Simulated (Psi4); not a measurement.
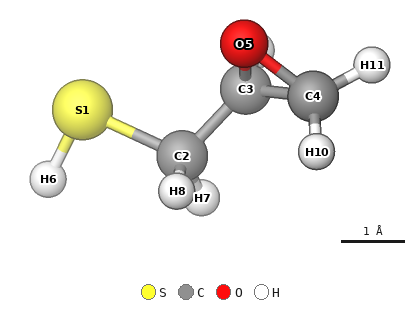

**Figure 1.** The structure as given in the input (ball-and-stick view, seen at a tilt; atoms are numbered from 1 in the order of the input). Bond lengths as drawn: C–C 1.46 to 1.50 Å, C–H 1.09 Å, C–O 1.42 Å, C–S 1.82 Å and H–S 1.34 Å.

C3H6OS: single-point calculation

- system: C3H6OS
- method: HF/6-311+G**, RHF (Psi4 1.11)

The geometry comes from this level: PBE0-D4/def2-TZVP.

What the program printed:
```
=> Loading Basis Set <=

    Name: 6-311+G**
    Role: ORBITAL
    Keyword: BASIS

         ---------------------------------------------------------
                                   SCF
                              RHF Reference
                        1 Threads,   1525 MiB Core
         ---------------------------------------------------------

  ==> Geometry <==

    Molecular point group: c1
    Full point group: C1

    Geometry (in Angstrom), charge = 0, multiplicity = 1:

       Center              X                  Y                   Z               Mass
    ------------   -----------------  -----------------  -----------------  -----------------
         S           -0.979857464464     0.472187437538     1.468508260670    31.972071174400
         C           -0.430457464464     0.776387437538    -0.239991739330    12.000000000000
         C            0.841642535536     0.032187437538    -0.494591739330    12.000000000000
         C            1.145242535536    -0.517512562462    -1.812091739330    12.000000000000
         O            0.725742535536    -1.357212562462    -0.751391739330    15.994914619570
         H           -1.797557464464     1.531987437538     1.555008260670     1.007825032230
         H           -0.252657464464     1.845687437538    -0.368991739330     1.007825032230
         H           -1.196457464464     0.449887437538    -0.945191739330     1.007825032230
         H            1.672942535536     0.294387437538     0.158508260670     1.007825032230
         H            0.426642535536    -0.394212562462    -2.619191739330     1.007825032230
         H            2.181742535536    -0.633012562462    -2.118891739330     1.007825032230

  Running in c1 symmetry.

  Rotational constants: A =      0.43267  B =      0.07075  C =      0.06525 [cm^-1]
  Rotational constants: A =  12971.01714  B =   2120.88305  C =   1956.18921 [MHz]
  Nuclear repulsion =  221.545105722094007

  Charge       = 0
  Multiplicity = 1
  Electrons    = 48
  Nalpha       = 24
  Nbeta        = 24

  ==> Algorithm <==

  SCF Algorithm Type is DF.
  DIIS enabled.
  MOM disabled.
  Fractional occupation disabled.
  Guess Type is SADNO.
  Energy threshold   = 1.00e-06
  Density threshold  = 1.00e-06
  Integral threshold = 1.00e-12

  ==> Primary Basis <==

  Basis Set: 6-311+G**
    Blend: 6-311+G**
    Number of shells: 78
    Number of basis functions: 154
    Number of Cartesian functions: 159
    Spherical Harmonics?: true
    Max angular momentum: 2

   => Loading Basis Set <=

    Name: (6-311+G** AUX)
    Role: JKFIT
    Keyword: DF_BASIS_SCF

  ==> Integral Setup <==

  DFHelper Memory: AOs need 0.135 GiB; user supplied 1.118 GiB.
  SCF_SUBTYPE=INCORE selected. In-core MEM_DF algorithm will be used.
  Using in-core AOs.

  ==> MemDFJK: Density-Fitted J/K Matrices <==

    J tasked:                   Yes
    K tasked:                   Yes
    wK tasked:                   No
    Memory [MiB]:              1144
    Algorithm:                 Core
    Schwarz Cutoff:           1E-12
    Mask sparsity (%):       3.9467
    Fitting Condition:        1E-10

   => Auxiliary Basis Set <=

  Basis Set: (6-311+G** AUX)
    Blend: HEAVY-AUG-CC-PVTZ-JKFIT
    Number of shells: 222
    Number of basis functions: 742
    Number of Cartesian functions: 914
    Spherical Harmonics?: true
    Max angular momentum: 4

  Minimum eigenvalue in the overlap matrix is 5.5026090154E-05.
  Reciprocal condition number of the overlap matrix is 5.2397671147E-06.
    Using symmetric orthogonalization.

  ==> Pre-Iterations <==

   -------------------------------------------------------
    Irrep   Nso     Nmo     Nalpha   Nbeta   Ndocc  Nsocc
   -------------------------------------------------------
     A        154     154      24      24      24       0
   -------------------------------------------------------
    Total     154     154      24      24      24       0
   -------------------------------------------------------

  ==> Iterations <==

                           Total Energy        Delta E     RMS |[F,P]|

   @DF-RHF iter   1:  -587.44922468752748   -5.87449e+02   1.44242e-02 ADIIS/DIIS
   @DF-RHF iter   2:  -589.11083702152825   -1.66161e+00   6.06810e-03 ADIIS/DIIS
   @DF-RHF iter   3:  -589.44846914349853   -3.37632e-01   2.00680e-03 ADIIS/DIIS
   @DF-RHF iter   4:  -589.48954897291139   -4.10798e-02   5.03312e-04 ADIIS/DIIS
   @DF-RHF iter   5:  -589.49230643126270   -2.75746e-03   1.36817e-04 ADIIS/DIIS
   @DF-RHF iter   6:  -589.49262988849603   -3.23457e-04   3.18375e-05 DIIS
   @DF-RHF iter   7:  -589.49264891445546   -1.90260e-05   9.21407e-06 DIIS
   @DF-RHF iter   8:  -589.49265095267185   -2.03822e-06   2.89263e-06 DIIS
   @DF-RHF iter   9:  -589.49265116353570   -2.10864e-07   8.35221e-07 DIIS
  Energy and wave function converged.

  ==> Post-Iterations <==

    Orbital Energies [Eh]
    ---------------------

    Doubly Occupied:

       1A    -91.955901     2A    -20.577572     3A    -11.301140
       4A    -11.293081     5A    -11.274183     6A     -8.958715
       7A     -6.641029     8A     -6.639930     9A     -6.638213
      10A     -1.433281    11A     -1.074131    12A     -0.947830
      13A     -0.895456    14A     -0.818255    15A     -0.709952
      16A     -0.667905    17A     -0.618346    18A     -0.578320
      19A     -0.541957    20A     -0.536142    21A     -0.478951
      22A     -0.456955    23A     -0.435307    24A     -0.360890

    Virtual:

      25A      0.063423    26A      0.072092    27A      0.083984
      28A      0.090048    29A      0.100903    30A      0.106231
      31A      0.112579    32A      0.124150    33A      0.138167
      34A      0.145767    35A      0.151487    36A      0.170123
      37A      0.186183    38A      0.195488    39A      0.213292
      40A      0.224476    41A      0.231429    42A      0.243057
      43A      0.282311    44A      0.290497    45A      0.306240
      46A      0.319205    47A      0.338486    48A      0.343256
      49A      0.349399    50A      0.359662    51A      0.381168
      52A      0.409638    53A      0.414551    54A      0.444799
      55A      0.463038    56A      0.468250    57A      0.493329
      58A      0.530817    59A      0.554371    60A      0.575938
      61A      0.595303    62A      0.608591    63A      0.644658
      64A      0.734082    65A      0.757737    66A      0.791011
      67A      0.793391    68A      0.834792    69A      0.844491
      70A      0.857283    71A      0.862524    72A      0.875179
      73A      0.895341    74A      0.915408    75A      0.988452
      76A      1.015926    77A      1.080796    78A      1.114974
      79A      1.124271    80A      1.193123    81A      1.227262
      82A      1.259946    83A      1.305159    84A      1.348775
      85A      1.399010    86A      1.439780    87A      1.448445
      88A      1.509681    89A      1.571707    90A      1.645619
      91A      1.690240    92A      1.716556    93A      1.740454
      94A      1.775126    95A      1.809578    96A      1.817654
      97A      1.834017    98A      1.869498    99A      1.880147
     100A      1.934642   101A      1.957990   102A      1.989667
     103A      2.039480   104A      2.065660   105A      2.074176
     106A      2.125423   107A      2.132832   108A      2.202226
     109A      2.228325   110A      2.316368   111A      2.343897
     112A      2.394771   113A      2.455463   114A      2.484907
     115A      2.528750   116A      2.566241   117A      2.613781
     118A      2.760563   119A      2.830689   120A      2.841926
     121A      2.853414   122A      2.899397   123A      2.926061
     124A      2.997049   125A      3.018353   126A      3.069322
     127A      3.129938   128A      3.137979   129A      3.161904
     130A      3.212981   131A      3.481848   132A      3.525192
     133A      3.600881   134A      3.621359   135A      3.675062
     136A      3.760377   137A      4.088200   138A      4.118653
     139A      4.203868   140A      4.322889   141A      4.482320
     142A      4.972252   143A      5.593383   144A      6.081446
     145A      6.158517   146A      8.531741   147A     18.409096
     148A     18.468257   149A     18.532171   150A     24.951267
     151A     25.015121   152A     25.072058   153A     51.599693
     154A    192.379288

    Final Occupation by Irrep:
              A
    DOCC [    24 ]
    NA   [    24 ]
    NB   [    24 ]

  @DF-RHF Final Energy:  -589.49265116353570

   => Energetics <=

    Nuclear Repulsion Energy =            221.5451057220940072
    One-Electron Energy =               -1250.4087399594441194
    Two-Electron Energy =                 439.3709830738145001
    Total Energy =                       -589.4926511635356974

Computation Completed

Properties will be evaluated at   0.000000,   0.000000,   0.000000 [a0]

Properties computed using the SCF density matrix

 Multipole Moments:

 ------------------------------------------------------------------------------------
     Multipole            Electronic (a.u.)      Nuclear  (a.u.)        Total (a.u.)
 ------------------------------------------------------------------------------------

 L = 1.  Multiply by 2.5417464519 to convert [e a0] to [Debye]
 Dipole X            :         -0.7991203            0.9475875            0.1484672
 Dipole Y            :         -1.7183976            2.9071490            1.1887514
 Dipole Z            :          3.1842476           -4.0323042           -0.8480566
 Magnitude           :                                                    1.4677780

 ------------------------------------------------------------------------------------

	total time  =          2 seconds =       0.03 minutes
```

Standard output:
```
total energy -589.49265116 hartree = -16040.91207 eV
CURRENT ENERGY                                   -589.4926511635
CURRENT REFERENCE ENERGY                         -589.4926511635
DD SOLVATION ENERGY                                 0.0000000000
HF KINETIC ENERGY                                 589.3444055185
HF POTENTIAL ENERGY                             -1178.8370566821
HF TOTAL ENERGY                                  -589.4926511635
HF VIRIAL RATIO                                     2.0002515433
NUCLEAR REPULSION ENERGY                          221.5451057221
ONE-ELECTRON ENERGY                             -1250.4087399594
PCM POLARIZATION ENERGY                             0.0000000000
PE ENERGY                                           0.0000000000
SCF ITERATION ENERGY                             -589.4926511635
SCF ITERATIONS                                      9.0000000000
SCF TOTAL ENERGY                                 -589.4926511635
TWO-ELECTRON ENERGY                               439.3709830738
```

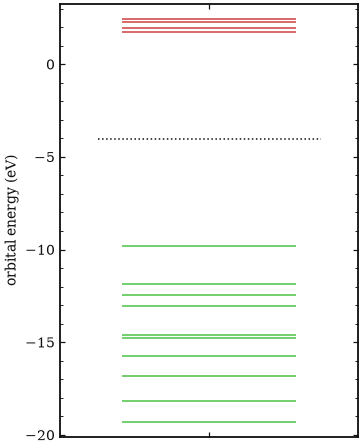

**Figure 2.** Orbital energies near the frontier; the dotted line parts filled from empty levels, and levels within 0.02 eV of each other stand side by side. Highest filled −9.82 eV, lowest empty 1.73 eV, 11.55 eV apart.

This output came from the following input.

Input (job.py):
```python
import psi4

psi4.set_memory('1600 MB')
psi4.set_num_threads(1)
psi4.core.set_output_file('output.dat', False)

geom = psi4.geometry("""
S     -1.208200     0.247300     2.030000
C     -0.658800     0.551500     0.321500
C      0.613300    -0.192700     0.066900
C      0.916900    -0.742400    -1.250600
O      0.497400    -1.582100    -0.189900
H     -2.025900     1.307100     2.116500
H     -0.481000     1.620800     0.192500
H     -1.424800     0.225000    -0.383700
H      1.444600     0.069500     0.720000
H      0.198300    -0.619100    -2.057700
H      1.953400    -0.857900    -1.557400
units angstrom
symmetry c1
""")

options = {'basis': '6-311+G**', 'scf_type': 'df', 'guess': 'sadno'}
psi4.set_options(options)

e_tot, wfn = psi4.energy("scf", molecule=geom, return_wfn=True)
print(f'total energy {e_tot:.8f} hartree = {e_tot * 27.211386:.5f} eV')
for k, v in sorted(psi4.core.scalar_variables().items()):
    print(f'{k:45s} {v:18.10f}')
```

Launch command:
```bash
python job.py
```

Summary:

| quantity | value |
| --- | --- |
| outcome | converged |
| total energy | −589.492651 hartree |
| basis functions | 154 |
| HOMO | −9.82 eV |
| LUMO | 1.73 eV |
| dipole moment | 3.73 D |
| hardware | 1 thread of Intel Xeon (Sapphire Rapids), 16 GiB of memory available, shared host |
| wall time | 3.3 s |
| peak memory | 0.36 GiB |
